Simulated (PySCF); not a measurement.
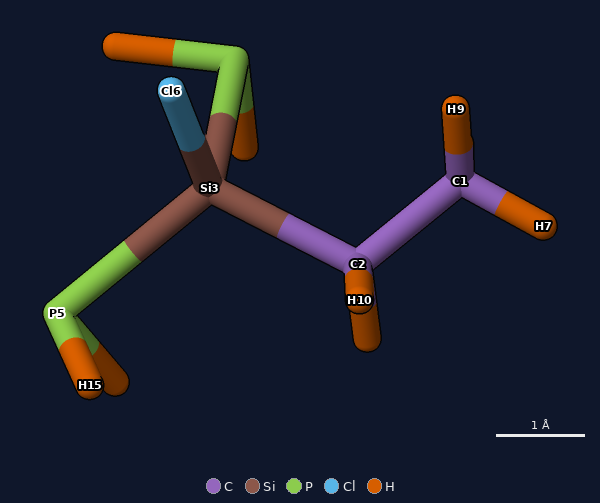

Fig. 1: The structure (stick view, seen at an oblique angle; atoms are numbered from 1 in the order of the input). Bond lengths as drawn: Cl–Si 2.04 Å, C–C 1.52 Å, C–H 1.09 Å, C–Si 1.93 Å, H–P 1.38 to 1.39 Å and P–Si 2.27 to 2.28 Å.

## Excited-state calculation, with input and output: C$_{2}$H$_{9}$ClP$_{2}$Si

- system: C$_{2}$H$_{9}$ClP$_{2}$Si, SMILES CC[Si](P)(P)Cl
- method: TDDFT PBE0/def2-SVPD, vertical, gas phase, core orbitals frozen in the response (PySCF 2.14.0)

The geometry comes from this level: GFN2-xTB.

Input
```
{"job": {"kind": "uv", "xc": "PBE0", "basis": "def2-SVPD", "nstates": 6, "ntriplets": 2}, "charge": 0, "multiplicity": 1}
C     -1.958931    -0.596503    -0.437571
C     -0.894286     0.478262    -0.617904
Si     0.518479     0.314884     0.679569
P      0.882147    -1.898332     1.011026
P      2.392214     1.503371     0.170092
Cl    -0.163863     1.066155     2.451671
H     -2.728765    -0.507121    -1.201591
H     -1.516304    -1.589698    -0.510780
H     -2.429228    -0.506974     0.538345
H     -1.352988     1.463846    -0.528371
H     -0.479380     0.411117    -1.624945
H      1.467963    -2.088213    -0.231499
H      2.111246    -1.714441     1.621563
H      2.453317     1.033932    -1.132052
H      1.693965     2.637706    -0.209466
```

The first line tells a small driver script what to run in PySCF; the rest is the geometry in Å.

Machine: 1 CPU thread, shared host.

Launch command:
```bash
OMP_NUM_THREADS=1 python <driver script> task.json out
```

What the program printed
```
coarse grid: 14248 points
cycle   1  E = -1512.7771910127  dE =  2.685e-01  |g| = 3.638e-01  |ddm| = 5.064e+00
cycle   2  E = -1512.7676749729  dE =  9.516e-03  |g| = 4.151e-01  |ddm| = 1.264e+00
cycle   3  E = -1512.8155222176  dE = -4.785e-02  |g| = 3.750e-02  |ddm| = 6.621e-01
cycle   4  E = -1512.8159131758  dE = -3.910e-04  |g| = 1.510e-02  |ddm| = 1.079e-01
cycle   5  E = -1512.8159898435  dE = -7.667e-05  |g| = 3.438e-03  |ddm| = 3.843e-02
cycle   6  E = -1512.8159936575  dE = -3.814e-06  |g| = 9.180e-04  |ddm| = 8.355e-03
final grid: 118288 points
cycle   7  E = -1512.9809310725  dE = -2.486e-05  |g| = 7.018e-03  |ddm| = 9.057e-02
cycle   8  E = -1512.9809229753  dE =  8.097e-06  |g| = 8.796e-03  |ddm| = 2.249e-02
cycle   9  E = -1512.9809448732  dE = -2.190e-05  |g| = 6.593e-04  |ddm| = 1.277e-02
cycle  10  E = -1512.9809450060  dE = -1.329e-07  |g| = 1.300e-04  |ddm| = 1.364e-03
cycle  11  E = -1512.9809450106  dE = -4.543e-09  |g| = 4.189e-05  |ddm| = 3.092e-04
cycle  12  E = -1512.9809450111  dE = -5.118e-10  |g| = 1.274e-05  |ddm| = 1.074e-04
```

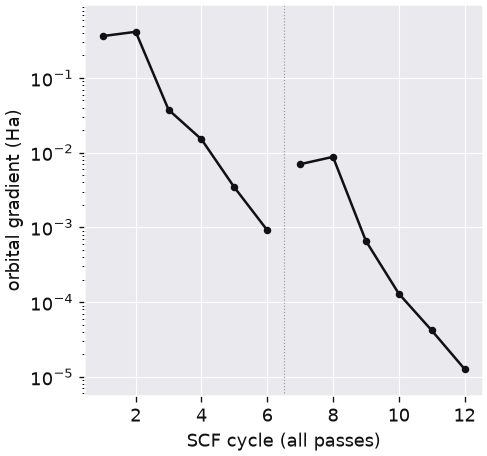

Fig. 2: Convergence of the self-consistent field: orbital gradient against the SCF cycle. The dotted line marks the change from a coarse to the final integration grid. The first 6 cycles use a coarse grid, the final grid takes over at cycle 7, and the field converges after 12 cycles in all.

```
converged SCF energy = -1512.9809450111

Static polarisability (au): isotropic 119.731, principal 108.099 117.185 133.910

Singlet excitations
state   eV       nm        f      main configurations
  1   6.0382    205.3   0.01834   H->L 0.54, H->L+1 0.35
  2   6.2471    198.5   0.03006   H->L+1 0.39, H-1->L+1 0.21, H-1->L 0.14
  3   6.3886    194.1   0.03495   H-1->L+1 0.34, H->L+1 0.20, H->L 0.19
  4   6.5167    190.3   0.04875   H->L+2 0.64, H-1->L+1 0.27
  5   6.5855    188.3   0.04485   H-1->L 0.60, H->L+2 0.14, H-1->L+2 0.10
  6   6.8003    182.3   0.16370   H-1->L+2 0.67, H->L+4 0.13

Triplet excitations (Tamm-Dancoff, eV): 5.2538 5.4925
```

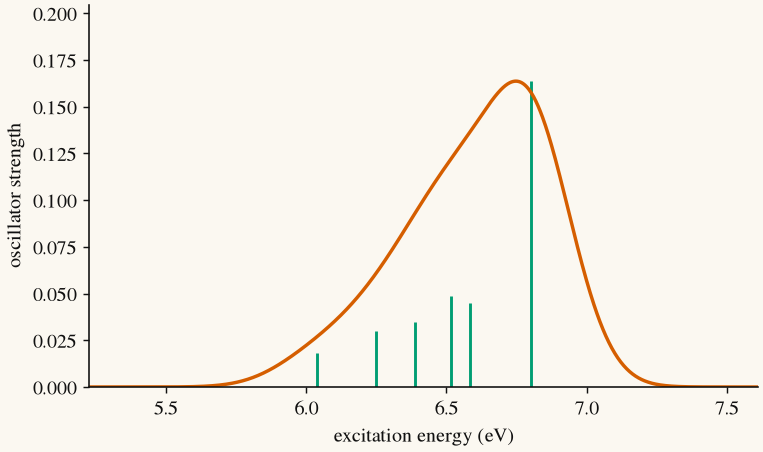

Fig. 3: Computed excitations as sticks (degenerate states added up, dark ones marked on the axis), with a Gaussian envelope of 0.35 eV full width at half maximum, scaled to the tallest. Of the 6 states the lowest lies at 6.04 eV (f = 0.018); the strongest line is at 6.80 eV, or 182 nm (f = 0.164).

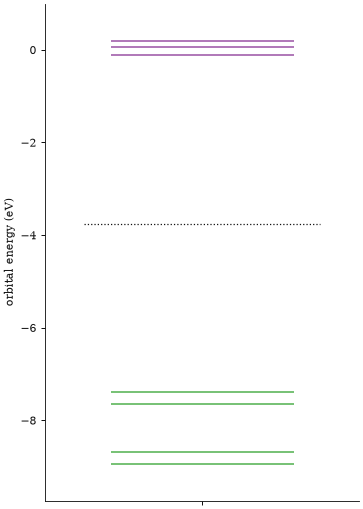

Fig. 4: Orbital energies near the frontier; the dotted line parts filled from empty levels, and levels within 0.02 eV of each other stand side by side. Highest filled −7.38 eV, lowest empty −0.12 eV, 7.26 eV apart.

Key numbers

| quantity | value |
| --- | --- |
| outcome | converged |
| total energy | −1512.980945 hartree |
| HOMO | −7.38 eV |
| LUMO | −0.12 eV |
| dipole moment | 2.26 D |
| mean polarisability | 119.73 a.u. |
| lowest singlet excitation | 6.04 eV |
| wall time | 33 s |
| peak memory | 0.84 GiB |

Hardware used: one thread of Arm Neoverse V2. The machine was shared with other jobs.
